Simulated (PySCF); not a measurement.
C7H6O3 (SMILES O=C(O)[C@]12C=C[C@H](C=C1)O2)

```csv
atom,x (Å),y (Å),z (Å)
O,2.0255,0.1617,1.9565
C,1.8012,0.2456,0.7771
O,2.7326,0.5153,-0.1287
C,0.4355,0.0575,0.1835
C,-0.6441,1.0640,0.6313
C,-1.5738,0.9892,-0.3049
C,-1.0544,-0.0627,-1.2931
C,-1.1496,-1.3946,-0.5383
C,-0.2191,-1.3223,0.3973
O,0.3437,0.1799,-1.2288
H,3.5986,0.6309,0.2966
H,-0.5758,1.6362,1.5326
H,-2.5111,1.4972,-0.4003
H,-1.4274,-0.0295,-2.3107
H,-1.8605,-2.1641,-0.7582
H,0.0710,-1.9952,1.1768
```

Geometry: GFN2-xTB.

Theory: KT2/pcSseg-1, SCF density, in a acetonitrile solvent model, non-relativistic (PySCF).

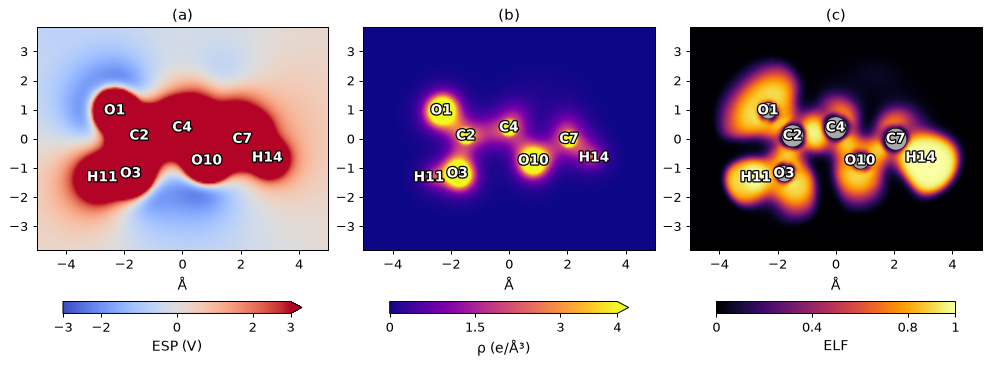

Figure 1. (a) electrostatic potential; (b) total electron density; (c) ELF on the plane of atoms C2, C4 and O10. Grey discs cover the atomic cores in the ELF map.

Interpret the plot.

Answer. Atoms in the plane: O, C and H. C–O (1.20 Å): ρ at the midpoint is about 3.3 e/Å³; the ELF peaks at about 0.85 between the atoms; a multiple bond. O–H (0.97 Å): ρ at the midpoint is about 3.7 e/Å³; the ELF climbs to about 1 towards the hydrogen, as it does in any bond to H; a covalent bond by its length. C–O (1.33 Å): the density is about 2.5 e/Å³ at the midpoint; the ELF peaks at about 0.85 between the atoms: a shared but strongly polarised pair. C–C (1.50 Å): ρ at the midpoint is about 1.8 e/Å³; the ELF peaks at about 0.95 between the atoms (a shared electron pair). C–H (1.08 Å): ρ is about 2.1 e/Å³ halfway; the ELF climbs to about 1 towards the hydrogen (a covalent bond by its length). The ELF also peaks beside O3, O10 and O1, away from the bonds: lone-pair regions. In this plane, outside the dense part of the molecule, the potential is most negative (−2.2 V) near O10.

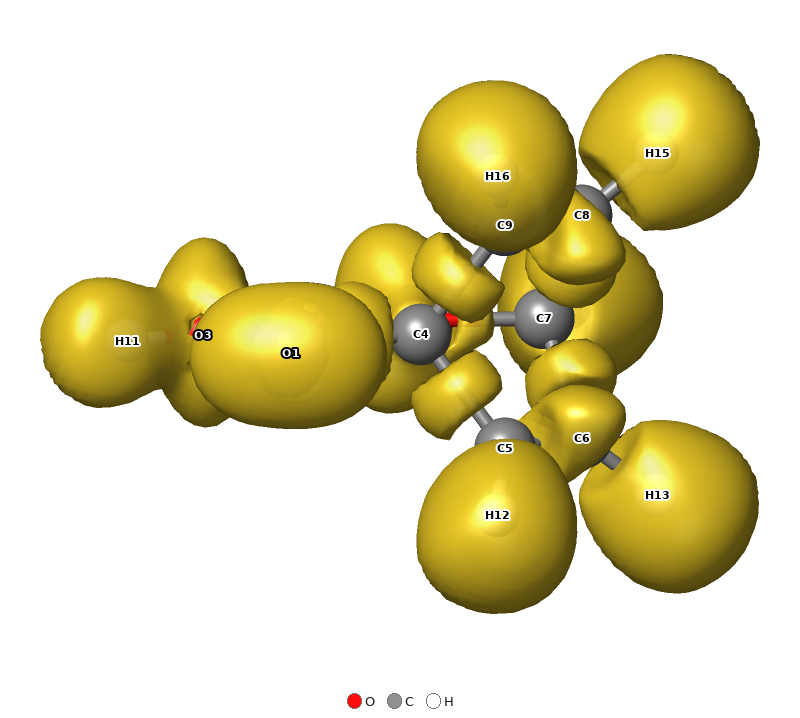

Figure 2. Isosurface of the ELF at 0.75 (yellow), seen at a tilt. Only the valence region is drawn (cores and ρ < 0.01 e/Å³ removed).

Where are the electrons localised?

Answer. At this value the surface marks out seven regions between bonded C–C atoms (shared pairs), five regions around hydrogen nuclei, two regions on O in which the atom's valence shell and bonds are merged and one joined region spread over several atoms (H, O), in which their bonds and any lone pairs are merged. Along the contacts the grid gives the following. C–C (1.32 Å): the ELF peaks at about 0.90 between the atoms; a short, multiple covalent bond.

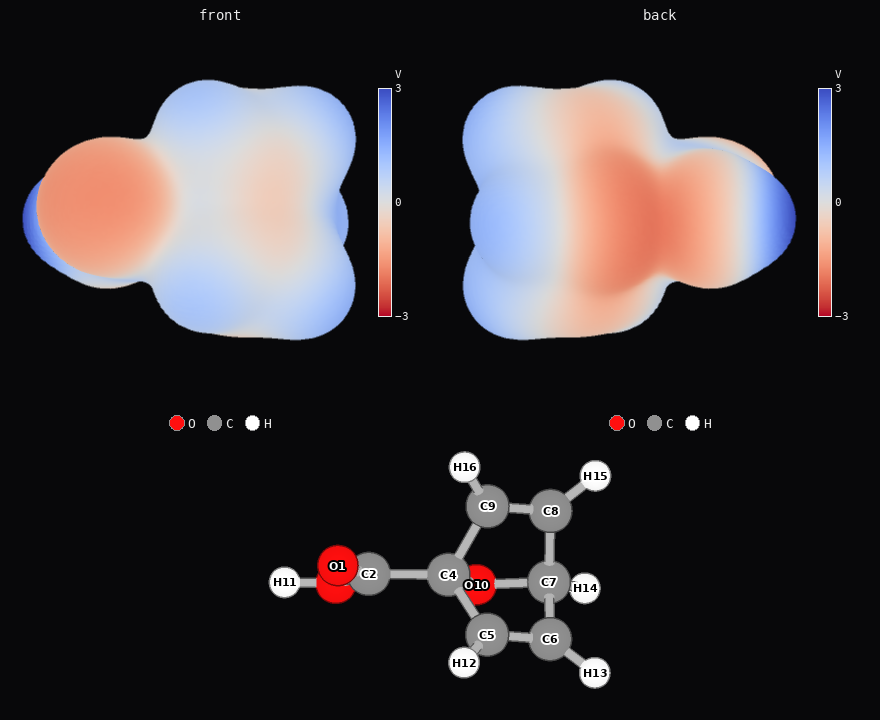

Figure 3. The electrostatic potential painted on the density surface at 0.002 e/bohr³, seen from the front and from behind; red is negative and blue positive. The bare structure is drawn below in the same view.

Which sites attract a positive test charge, and which a negative one?

Answer. A positive charge is drawn to the negative regions and a negative charge to the positive ones. The most negative region (about −1.9 V) lies over O3 and O10, the most positive (about +2.9 V) over H11.

What dipole moment does the calculation give?

Answer. Its dipole moment is 1.92 D.

Time and hardware: the KT2/pcSseg-1 NMR shielding run behind this (16 atoms in its input) took 38 s of wall time on one thread of Arm Neoverse V1, with a peak memory of 0.77 GiB. The host was shared with other jobs, which can slow a run.
